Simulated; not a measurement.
# Zone-centre vibrations of YP

YP, cubic, space group F4̄3m (No. 216), with a = 6.223 Å. Zone-centre modes computed with PBEsol by linear response (a plane-wave cutoff of 980 eV and 8 × 8 × 8 k-points), at the computed lattice constants. Each line is drawn with a width of 8 cm⁻¹, chosen for the plot; the lines are those of transverse modes, and the longitudinal ones of polar modes lie higher.

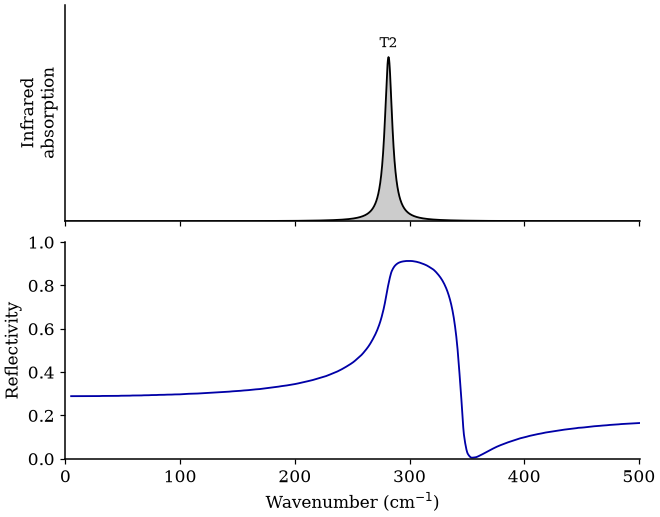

With two atoms in the primitive cell there are 3 optical modes. The two transverse ones lie at 281.7 cm⁻¹; the longitudinal one is lifted by its electric field. The vibrations raise the dielectric constant from 7.33 (electrons alone) to 11.04. By the Lyddane–Sachs–Teller relation the longitudinal partner of the single infrared mode then lies at 346 cm⁻¹. More than 80 % of the light is reflected from about 280 to 330 cm⁻¹: the reststrahlen band. The reflectivity treats each mode as an oscillator whose damping is assumed to be 2 % of its frequency.

The structure was drawn up for calculations; no measured crystal of this kind stands behind it.

The run (DFPT phonons, PBEsol, YP, 2 atoms, k-mesh 8×8×8, cutoff 979.6 eV) took 65 s on 4 threads of Arm Neoverse N1, shared host.
